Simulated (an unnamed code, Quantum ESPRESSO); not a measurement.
# Thickness dependence of 1T-MgBr2, part 4 of 7

What does each added layer of 1T-MgBr2 bring in screening, and what does it do to the gap?

Quantum ESPRESSO 7.5; plane-wave DFT, LDA, GBRV ultrasoft pseudopotentials; geometry by the unnamed code with PAW datasets.

So far. Step 6 (Electrostatic potential, 1 layer): The slope in the vacuum is 0.100 eV/Å for an applied 0.10 V/Å, as it should be. Step 7 (Bands along a path, 1 layer: no field): Along this path the valence top lies at Γ and the conduction bottom at Γ.

## 9. Relaxation with the unnamed code, 2 layers

Level of this step: plane-wave DFT, PBE-D3(BJ), unnamed-code PAW (unnamed code).

System of this step: 1T-MgBr2, 2 layers, AA stacking. The cell holds 6 atoms: 4 Br and 2 Mg. Cell: a = 3.880 Å, b = 3.880 Å, c = 25.252 Å, α = 90.0°, β = 90.0°, γ = 120.0°. It derives from MgBr2. Vacuum lies along c.

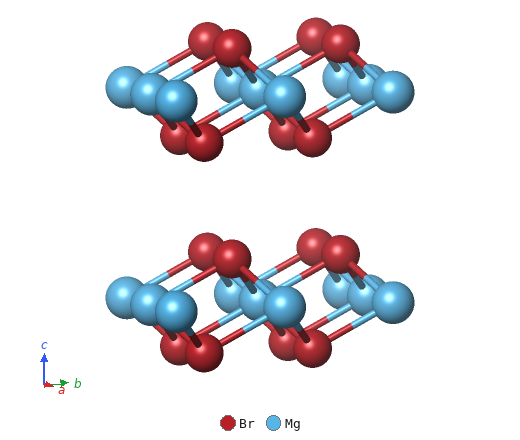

The cell of this step (bromine red, magnesium blue). 2×2×1 cells are drawn. Some periodic images of atoms are drawn too.

input.yaml

```yaml
crystal:
  lattice:
    - [3.88, 0.0, 0.0]
    - [-1.94, 3.3601785667, 0.0]
    - [0.0, 0.0, 25.252424726]
  atoms:
    - { symbol: Br, position: [0.6666666667, 0.3333333333, 0.33660134] }
    - { symbol: Mg, position: [0.0, 0.0, 0.3856305399] }
    - { symbol: Br, position: [0.3333333333, 0.6666666667, 0.4346597399] }
    - { symbol: Br, position: [0.6666666667, 0.3333333333, 0.5653402601] }
    - { symbol: Mg, position: [0.0, 0.0, 0.6143694601] }
    - { symbol: Br, position: [0.3333333333, 0.6666666667, 0.66339866] }
kpoints:
  mp_grid: { grid: [6, 6, 1] }
hamiltonian:
  xc: pbe
  dispersion: d3bj
scf:
  occupations: { method: fermi_dirac, width: 0.05 }
  convergence: { dr2_threshold: 1.0e-08 }
efield:
  axis: 3
  dipole_correction: true
  ramp_position: 0.97
  ramp_width: 0.04
relax:
  f_tol: 0.01
  cell: { fix: [c, alpha, beta] }
output:
  write_potential: true
  write_density: true
  volumetric_format: npy
```

The run is started by

```bash
> dft run input.yaml --threads 4 --pin off --max-ram 8192MiB --backend cpu --events-out ev --progress --plain --runs-dir out
```

Numbers of over 12 decimals in the logs are rounded to 6 here.

Log:

```text
[...]
Crystal: 6 atoms, lattice volume = 329.228 Å³
Basis set: ecut = 420 eV, 6529 PW (Γ), exchange–correlation on 54×54×360 points (8 copies of the dense FFT grid, shifted against one another)
Bands: 30, of which v1, the nominal top of the filled ones, is band 24 counted from 1 (23 counted from 0)
Symmetry: 6 space group operations
k-points: 7 of 36 (time reversal used)
[...]
SCF iter   1: F=—  HF=-14989.805053 eV  |F-HF|=—  |Δ(HF+E_count)|=         —  Δρ=4.01e-4  dr2=8.05e-4  ethr=1.77e-3  p=-0.000 e·Å  D=-1.05e-5 V/Å  ΔV_dip=0.00 eV  dr2_dipole=5.93e-8  V_vac-E_F(+/−)=4.65/4.65 eV  ⟨swp⟩=13.4  Hψ=1423  notcnv=0
[...]
SCF iter   9: F=-14989.807862 eV  HF=-14989.807862 eV  |F-HF|=3.17e-10  |Δ(HF+E_count)|=   4.97e-9  Δρ=1.98e-7  dr2=4.51e-10  ethr=2.08e-11  p=-0.000 e·Å  D=-2.45e-7 V/Å  ΔV_dip=0.00 eV  dr2_dipole=4.99e-12  V_vac-E_F(+/−)=4.59/4.59 eV  ⟨swp⟩=9.9  Hψ=1401  notcnv=0
SCF 1 converged in 9 iterations: F = -14989.807862 eV  dr2 = 4.51e-10
[...]
relax step   1: F+E_penalty+E_count = -14989.80786173 eV  Δ(F+E_penalty+E_count) = +0.000e0 eV  max|allowed force component| = 1.807e0 eV/Å  Δτ_max = 0.0000 Å  P = +3.135 GPa  Ω = 329.228 Å³  fix = [c, alpha, beta]  reactions: c +4.290 GPa  (9 SCF iters, accepted)
Crystal: 6 atoms, lattice volume = 330.557 Å³
Basis set: ecut = 420 eV, 6565 PW (Γ), exchange–correlation on 54×54×360 points (8 copies of the dense FFT grid, shifted against one another)
[...]
SCF iter   8: F=-14990.600665 eV  HF=-14990.600665 eV  |F-HF|=3.53e-10  |Δ(HF+E_count)|=   1.59e-8  Δρ=2.89e-7  dr2=2.08e-10  ethr=2.08e-11  p=0.000 e·Å  D=3.92e-7 V/Å  ΔV_dip=-0.00 eV  dr2_dipole=1.81e-14  V_vac-E_F(+/−)=4.89/4.89 eV  ⟨swp⟩=9.0  Hψ=1309  notcnv=0
SCF 2 converged in 8 iterations: F = -14990.600665 eV  dr2 = 2.08e-10
[...]
relax step   2: F+E_penalty+E_count = -14990.60066468 eV  Δ(F+E_penalty+E_count) = -7.928e-1 eV  max|allowed force component| = 3.520e-1 eV/Å  Δτ_max = 0.1949 Å  P = +0.394 GPa  Ω = 330.557 Å³  energy of the carried Pulay correction = -4.374e-5 eV  fix = [c, alpha, beta]  reactions: c +1.218 GPa  (8 SCF iters, accepted)
Crystal: 6 atoms, lattice volume = 327.233 Å³
Basis set: ecut = 420 eV, 6469 PW (Γ), exchange–correlation on 54×54×360 points (8 copies of the dense FFT grid, shifted against one another)
[...]
SCF iter   7: F=-14990.668901 eV  HF=-14990.668901 eV  |F-HF|=7.02e-9  |Δ(HF+E_count)|=   1.36e-7  Δρ=1.48e-6  dr2=6.20e-9  ethr=2.08e-11  p=-0.000 e·Å  D=-1.71e-7 V/Å  ΔV_dip=0.00 eV  dr2_dipole=4.43e-15  V_vac-E_F(+/−)=4.99/4.99 eV  ⟨swp⟩=8.1  Hψ=1588  notcnv=0
SCF 3 converged in 7 iterations: F = -14990.668901 eV  dr2 = 6.20e-9
relax step   3: F+E_penalty+E_count = -14990.66890058 eV  Δ(F+E_penalty+E_count) = -6.824e-2 eV  max|allowed force component| = 8.079e-2 eV/Å  Δτ_max = 0.1941 Å  P = -0.059 GPa  Ω = 327.233 Å³  energy of the carried Pulay correction = +6.605e-5 eV  fix = [c, alpha, beta]  reactions: c +0.361 GPa  (7 SCF iters, accepted)
[...]
relax step   4: F+E_penalty+E_count = -14990.68425562 eV  Δ(F+E_penalty+E_count) = -1.536e-2 eV  max|allowed force component| = 4.488e-2 eV/Å  Δτ_max = 0.1102 Å  P = -0.147 GPa  Ω = 322.241 Å³  energy of the carried Pulay correction = +2.330e-4 eV  fix = [c, alpha, beta]  reactions: c -0.058 GPa  (7 SCF iters, accepted)
[...]
relax step   5: F+E_penalty+E_count = -14990.68629056 eV  Δ(F+E_penalty+E_count) = -2.035e-3 eV  max|allowed force component| = 5.129e-2 eV/Å  Δτ_max = 0.0449 Å  P = +0.095 GPa  Ω = 319.196 Å³  energy of the carried Pulay correction = +3.361e-4 eV  fix = [c, alpha, beta]  reactions: c +0.132 GPa  (7 SCF iters, accepted)
[...]
relax step   6: F+E_penalty+E_count = -14990.68702508 eV  Δ(F+E_penalty+E_count) = -7.345e-4 eV  max|allowed force component| = 1.463e-3 eV/Å  Δτ_max = 0.0085 Å  P = -0.001 GPa  Ω = 319.460 Å³  energy of the carried Pulay correction = +3.272e-4 eV  fix = [c, alpha, beta]  reactions: c -0.002 GPa  (6 SCF iters, accepted)
[...]
SCF iter   3: F=-14990.686684 eV  HF=-14990.686684 eV  |F-HF|=2.10e-8  |Δ(HF+E_count)|=   6.71e-8  Δρ=3.02e-6  dr2=4.32e-9  ethr=2.08e-11  p=0.000 e·Å  D=5.31e-7 V/Å  ΔV_dip=-0.00 eV  dr2_dipole=4.56e-13  V_vac-E_F(+/−)=4.94/4.94 eV  ⟨swp⟩=15.0  Hψ=1663  notcnv=0
SCF 7 converged in 3 iterations: F = -14990.686684 eV  dr2 = 4.32e-9
relax step   7: F+E_penalty+E_count = -14990.68668448 eV  Δ(F+E_penalty+E_count) = +3.406e-4 eV  max|allowed force component| = 1.508e-3 eV/Å  Δτ_max = 0.0000 Å  P = -0.000 GPa  Ω = 319.460 Å³  fix = [c, alpha, beta]  reactions: c -0.002 GPa  stress off target by 9.29e-5 GPa on what of the cell is left free  SCF on the basis re-selected at this cell (its energy is not comparable with the rows above)  (3 SCF iters)
basis re-selected at this cell: Δ(F+E_penalty+E_count) = +3.406e-4 eV, ΔP = +0.000 GPa vs the last step (what re-selecting the basis moved, of the pressure what is left beyond the Pulay correction that the steps carried, after the strain that the cell walked since its last selection, with what the two solves' SCF thresholds leave and, on support functions, any second-order correction that the steps lacked; it is no m [...]
SCF converged after 3 iterations
Free energy (F): -14990.686684 eV
[...]
Internal energy: -14990.686684 eV  (E = F + TS)
E sigma→0 (E₀):  -14990.686684 eV
Fermi energy:    -0.000276 eV
Dipole field:    D = -0.000000 V/Å  (p = -0.000000 e·Å, saw-weighted, corrected)
Work function:   Φ+ = 4.9431 eV   Φ− = 4.9431 eV
[...]
--- Forces (eV/Å), atoms counted from 1 ---
  atom   1  Br    -0.00000000    -0.00000000    -0.00040498
  atom   2  Mg    -0.00000000     0.00000000    -0.00108664
  atom   3  Br     0.00000000     0.00000000     0.00150783
  atom   4  Br     0.00000000    -0.00000000    -0.00150603
  atom   5  Mg     0.00000000     0.00000000     0.00108414
  atom   6  Br     0.00000000     0.00000000     0.00040624
  max |Σ_I F_I| component: 5.66e-7 eV/Å
--- Stress (GPa, compression-positive) ---
        0.000093       0.000000       0.000000
        0.000000       0.000093       0.000000
        0.000000       0.000000      -0.001519
  P = ⅓ Tr σ = -0.0004 GPa (-0.004 kbar)
--- Band table (eV; the first three rows and the last of 7) ---
  k-point 0: bands = [... 20 lower, -2.4205, -2.4205, -2.3823, -2.3823, 2.3020, 2.8531, 3.6944, 3.7314, ... 2 higher]
  k-point 1: bands = [... 20 lower, -2.8820, -2.5256, -2.5239, -2.4643, 3.2417, 3.5551, 4.4794, 4.5493, ... 2 higher]
  k-point 2: bands = [... 20 lower, -2.9157, -2.7622, -2.7410, -2.6747, 3.3914, 3.5956, 4.2604, 4.5583, ... 2 higher]
  k-point 6: bands = [... 20 lower, -3.2100, -3.2100, -2.9207, -2.9207, 3.7749, 4.1840, 5.4215, 5.4215, ... 2 higher]
--- Relaxed structure (6 steps of the walk, 6 accepted, 1 SCFs on fresh bases) ---
[...]
cell:  # Å, volume = 319.4596 Å³
    - [3.822004, 0.0, 0]
    - [-1.911002, 3.309953, 0]
    - [0, 0, 25.252424726]
  atoms:
    - { symbol: Br, position: [0.666667, 0.333333, 0.315265] }
    - { symbol: Mg, position: [0, 0, 0.375316] }
    - { symbol: Br, position: [0.333333, 0.666667, 0.435183] }
    - { symbol: Br, position: [0.666667, 0.333333, 0.564817] }
    - { symbol: Mg, position: [0, 0, 0.624684] }
    - { symbol: Br, position: [0.333333, 0.666667, 0.684735] }
```

The job ended after 11 s (4 threads of Arm Neoverse V1, shared host; peak memory 0.56 GiB).

The steps of the relaxation:

```tsv
step	energy less that of the first step (eV)	largest force component (eV/Å)	pressure (GPa)	volume (Å³)
1	0.0000	1.8070	3.14	329.23
2	-0.7928	0.3520	0.39	330.56
3	-0.8610	0.0808	-0.06	327.23
4	-0.8764	0.0449	-0.15	322.24
5	-0.8784	0.0513	0.10	319.20
6	-0.8792	0.0015	0.00	319.46
7*	-0.8788	0.0015	0.00	319.46
```

Relaxation steps marked * repeat the geometry before them on a plane-wave basis chosen anew for their cell, so energy and pressure can jump there.

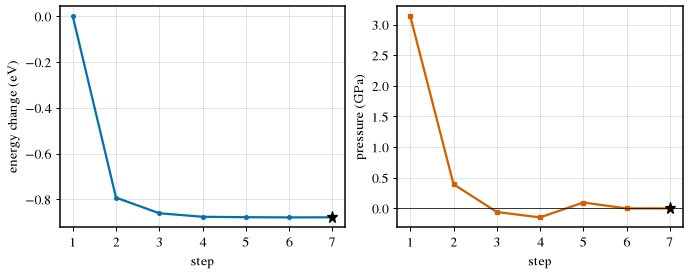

Energy and pressure along the relaxation. Stars mark steps on a basis chosen anew.

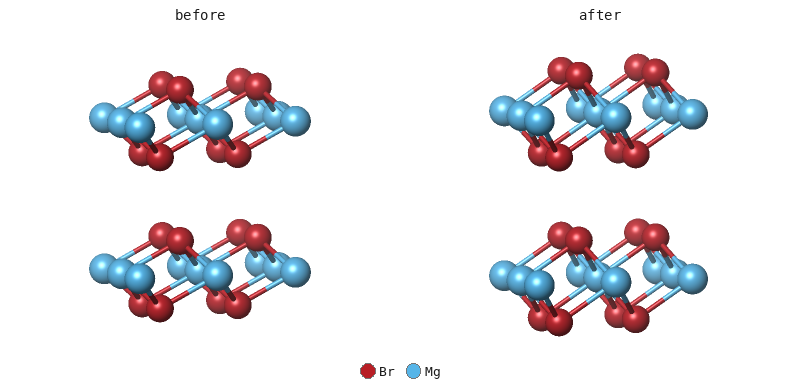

The structure before and after the relaxation, drawn at the same scale.

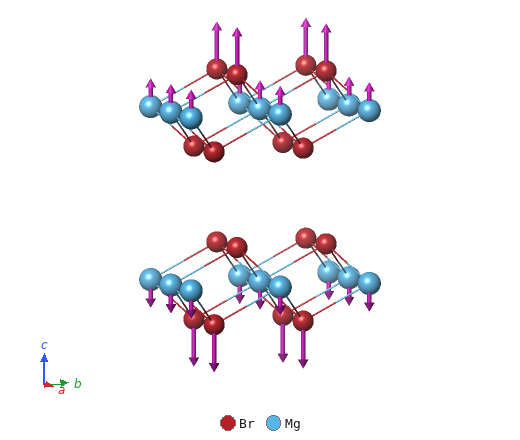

Displacements in the relaxation, exaggerated, measured against the changing cell; the longest in the cell stands for 0.54 Å. 2×2×1 cells are drawn. Some periodic images of atoms are drawn too.

```tsv
cell as run	before	after	change
a (Å)	3.880	3.822	-1.5 %
b (Å)	3.880	3.822	-1.5 %
```

The atoms that moved most (Å, along periodic axes as changes of fractional coordinates times the final cell, across vacuum about the mean position):

```tsv
atom	dx	dy	dz	length
Br6	0.000	0.000	0.539	0.539
Br1	0.000	0.000	-0.539	0.539
Mg5	0.000	0.000	0.260	0.260
Mg2	0.000	0.000	-0.260	0.260
Br4	0.000	0.000	-0.013	0.013
Br3	0.000	0.000	0.013	0.013
```

Final coordinates:

```xyz
6
Lattice="3.8220 0.0000 0.0000 -1.9110 3.3100 0.0000 0.0000 0.0000 25.2524" Properties=species:S:1:pos:R:3
Br    1.9110    1.1033    7.9612
Mg    0.0000    0.0000    9.4776
Br    0.0000    2.2066   10.9894
Br    1.9110    1.1033   14.2630
Mg    0.0000    0.0000   15.7748
Br    0.0000    2.2066   17.2912
```

Read from the output:

* free energy: -14990.6867 eV
* Fermi energy: -2.76e-4 eV
* gap by band count: 4.684 eV
* dipole along the normal: -3.31e-7 e·Å
* vacuum level at the upper face over a Fermi level inside the gap: 4.943 eV
* vacuum level at the lower face over a Fermi level inside the gap: 4.943 eV

## 10. SCF with pw.x, 2 layers: no field

Level of this step: plane-wave DFT, LDA, GBRV ultrasoft pseudopotentials (Quantum ESPRESSO 7.5).

n2.f0.in

```
&control
  prefix = 'n2.f0'
  outdir = './out'
  pseudo_dir = './pseudo'
  calculation = 'scf'
  tprnfor = .true.
  tefield = .true.
  dipfield = .true.
/
&system
  ibrav = 0
  nat = 6
  ntyp = 2
  ecutwfc = 40
  ecutrho = 200
  occupations = 'smearing'
  smearing = 'fd'
  degauss = 0.004
  edir = 3
  emaxpos = 0.97
  eopreg = 0.04
  eamp = 0.0
  nbnd = 28
/
&electrons
  conv_thr = 1e-09
  mixing_beta = 0.4
  electron_maxstep = 120
  mixing_mode = 'plain'
/
ATOMIC_SPECIES
  Br  79.9040  br_lda_v1.4.uspp.F.UPF
  Mg  24.3050  mg_lda_v1.4.uspp.F.UPF
CELL_PARAMETERS angstrom
  3.82200404649682 0.00000000000000 0.00000000000000
  -1.91100202324841 3.30995259763317 0.00000000000000
  0.00000000000000 0.00000000000000 25.25242472600000
ATOMIC_POSITIONS crystal
  Br  0.666666666667 0.333333333333 0.315264805390
  Mg  -0.000000000000 -0.000000000000 0.375316150438
  Br  0.333333333333 0.666666666667 0.435183316010
  Br  0.666666666667 0.333333333333 0.564816682661
  Mg  0.000000000000 0.000000000000 0.624683849666
  Br  0.333333333333 0.666666666667 0.684735195836
K_POINTS automatic
  6 6 1 0 0 0
```

The run is started by

```bash
> OMP_NUM_THREADS=1 mpirun -n 4 pw.x -nk 2 -in n2.f0.in > n2.f0.out
```

Log:

```text
[banner, memory and clock lines left out]
Program PWSCF v.7.5 starts
[...]
number of electrons       =        48.00
     number of Kohn-Sham states=           28
     kinetic-energy cutoff     =      40.0000  Ry
     charge density cutoff     =     200.0000  Ry
[...]
number of k points=    20  Fermi-Dirac smearing, width (Ry)=  0.0040
[...]
Dense  grid:   102983 G-vectors     FFT dimensions: (  36,  36, 216)
[...]
negative rho (up, down):  6.022E-04 0.000E+00
[...]
Starting wfcs are   26 randomized atomic wfcs +    2 random wfcs
[...]
negative rho (up, down):  3.666E-04 0.000E+00
[...]
estimated scf accuracy    <       0.15249562 Ry
[...]
negative rho (up, down):  2.336E-04 0.000E+00
[...]
estimated scf accuracy    <       0.02338655 Ry
[...]
negative rho (up, down):  1.580E-04 0.000E+00
[...]
estimated scf accuracy    <       0.00249573 Ry
[...]
negative rho (up, down):  1.182E-04 0.000E+00
[...]
estimated scf accuracy    <       0.00042256 Ry
[...]
negative rho (up, down):  9.357E-05 0.000E+00
[...]
estimated scf accuracy    <       0.00001123 Ry
[...]
negative rho (up, down):  8.049E-05 0.000E+00
[...]
estimated scf accuracy    <       0.00000117 Ry
[...]
negative rho (up, down):  7.366E-05 0.000E+00
[...]
estimated scf accuracy    <       0.00000011 Ry
[...]
negative rho (up, down):  7.005E-05 0.000E+00
[...]
Total length         45.8114 bohr
[...]
estimated scf accuracy    <       0.00000004 Ry
[...]
negative rho (up, down):  6.550E-05 0.000E+00
[...]
Computed dipole along edir(3) :
        Dipole                0.0000 Ry au,          0.0001 Debye
        Dipole field          0.0000 Ry au,
        Potential amp.       -0.0000 Ry
        Total length         45.8114 bohr
[...]
the Fermi energy is     0.3778 ev
!    total energy              =    -437.01861759 Ry
     estimated scf accuracy    <          8.1E-10 Ry
     smearing contrib. (-TS)   =      -0.00000000 Ry
     internal energy E=F+TS    =    -437.01861759 Ry
[...]
one-electron contribution =   -1717.53421023 Ry
     hartree contribution      =     857.62988442 Ry
     xc contribution           =    -136.35281531 Ry
     ewald contribution        =     559.23852353 Ry
     electric field correction =       0.00000000 Ry
     convergence has been achieved in   9 iterations
     negative rho (up, down):  6.550E-05 0.000E+00
[...]
Total force =     0.018592     Total SCF correction =     0.000053
[...]
```

Numbers from this step:

| Property | Result |
| --- | --- |
| free energy | -5945.9412 eV |
| Fermi energy | 0.3778 eV |
| dipole along the normal | 2.08e-5 e·Å |
| valence top, on the run's zero | -2.645 eV |
| conduction bottom, on the run's zero | 1.738 eV |
| gap by band count | 4.383 eV |

## 11. Electrostatic potential, 2 layers

n2.f0.pot.in

```
&inputpp
  prefix = 'n2.f0'
  outdir = './out'
  filplot = 'n2.f0.pot.dat'
  plot_num = 11
/
```

The run is started by

```bash
> OMP_NUM_THREADS=1 mpirun -n 4 pp.x -in n2.f0.pot.in > n2.f0.pot.out
```

This step gave:

```
slope of the potential above                                          : -1.33e-4 eV/Å
upper vacuum line continued to the top atoms, over the valence top    : 7.527 eV
slope of the potential below                                          : -9.36e-6 eV/Å
lower vacuum line continued to the bottom atoms, over the valence top : 7.527 eV
vacuum level at the upper face over the valence top of the mesh       : 7.527 eV
vacuum level at the lower face over the valence top of the mesh       : 7.527 eV
```

## 12. SCF with pw.x, 2 layers: field 0.1 V/Å

n2.f1.in is the input of step 10 with these lines changed:

```diff
@@ -1,3 +1,3 @@
 &control
-  prefix = 'n2.f0'
+  prefix = 'n2.f1'
   outdir = './out'
@@ -21,3 +21,3 @@
   eopreg = 0.04
-  eamp = 0.0
+  eamp = 0.00194469
   nbnd = 28
@@ -29,2 +29,3 @@
   mixing_mode = 'plain'
+  startingpot = 'file'
 /
```

The run is started by

```bash
> cp -r out/n2.f0.save out/n2.f1.save
> OMP_NUM_THREADS=1 mpirun -n 4 pw.x -nk 2 -in n2.f1.in > n2.f1.out
```

Log:

```text
[banner, memory and clock lines left out]
Program PWSCF v.7.5 starts
[...]
number of electrons       =        48.00
     number of Kohn-Sham states=           28
     kinetic-energy cutoff     =      40.0000  Ry
     charge density cutoff     =     200.0000  Ry
[...]
number of k points=    20  Fermi-Dirac smearing, width (Ry)=  0.0040
[...]
Dense  grid:   102983 G-vectors     FFT dimensions: (  36,  36, 216)
[...]
The initial density is read from file :
[...]
negative rho (up, down):  6.550E-05 0.000E+00
[...]
Starting wfcs are   26 randomized atomic wfcs +    2 random wfcs
[...]
negative rho (up, down):  6.540E-05 0.000E+00
[...]
estimated scf accuracy    <       0.00310607 Ry
[...]
negative rho (up, down):  6.541E-05 0.000E+00
[...]
estimated scf accuracy    <       0.00167518 Ry
[...]
negative rho (up, down):  6.542E-05 0.000E+00
[...]
estimated scf accuracy    <       0.00000321 Ry
[...]
negative rho (up, down):  6.543E-05 0.000E+00
[...]
estimated scf accuracy    <       0.00000108 Ry
[...]
negative rho (up, down):  6.544E-05 0.000E+00
[...]
estimated scf accuracy    <       0.00000003 Ry
[...]
negative rho (up, down):  6.545E-05 0.000E+00
[...]
estimated scf accuracy    <       0.00000002 Ry
[...]
negative rho (up, down):  6.546E-05 0.000E+00
[...]
Computed dipole along edir(3) :
        Dipole                0.1161 Ry au,          0.2950 Debye
        Dipole field          0.0007 Ry au,
        E field amplitude [Ha a.u.]:  1.9447E-03
        Potential amp.        0.1162 Ry
        Total length         45.8114 bohr
[...]
the Fermi energy is     0.3944 ev
!    total energy              =    -437.01884343 Ry
     estimated scf accuracy    <          8.1E-10 Ry
     smearing contrib. (-TS)   =      -0.00000000 Ry
     internal energy E=F+TS    =    -437.01884343 Ry
[...]
one-electron contribution =   -1717.53291124 Ry
     hartree contribution      =     857.62865326 Ry
     xc contribution           =    -136.35273608 Ry
     ewald contribution        =     559.23852353 Ry
     electric field correction =      -0.00037290 Ry
     convergence has been achieved in   7 iterations
     negative rho (up, down):  6.546E-05 0.000E+00
[...]
Total force =     0.018830     Total SCF correction =     0.000055
[...]
```

Numbers from this step:

```
free energy                          : -5945.9443 eV
Fermi energy                         : 0.3944 eV
dipole along the normal              : 0.06142 e·Å
valence top, on the run's zero       : -2.546 eV
conduction bottom, on the run's zero : 1.736 eV
gap by band count                    : 4.282 eV
```

## 13. Potential by pp.x, 2 layers

n2.f1.pot.in

```
&inputpp
  prefix = 'n2.f1'
  outdir = './out'
  filplot = 'n2.f1.pot.dat'
  plot_num = 11
/
```

The run is started by

```bash
> OMP_NUM_THREADS=1 mpirun -n 4 pp.x -in n2.f1.pot.in > n2.f1.pot.out
```

Numbers from this step:

- slope of the potential above: 0.09987 eV/Å
- upper vacuum line continued to the top atoms, over the valence top: 7.472 eV
- slope of the potential below: 0.09999 eV/Å
- lower vacuum line continued to the bottom atoms, over the valence top: 7.417 eV

The slope in the vacuum is 0.100 eV/Å for an applied 0.10 V/Å, as it should be.

(Part 4 of 7 ends here.)

[Logs are printed without paths, hosts, clocks, repeated set-up lines and the standing remarks that a program may print on its own settings, such as how far it seeks lower states.]

[Hosts, paths, dates, database ids (printed as entryN), source tags and the programs' standing remarks are cut or masked in the printed files.]

[Maps of the electrostatic potential energy from the unnamed code leave out the sawtooth potential of an applied field or a dipole correction, so their vacuum need not be flat; planar profiles and work functions include it.]
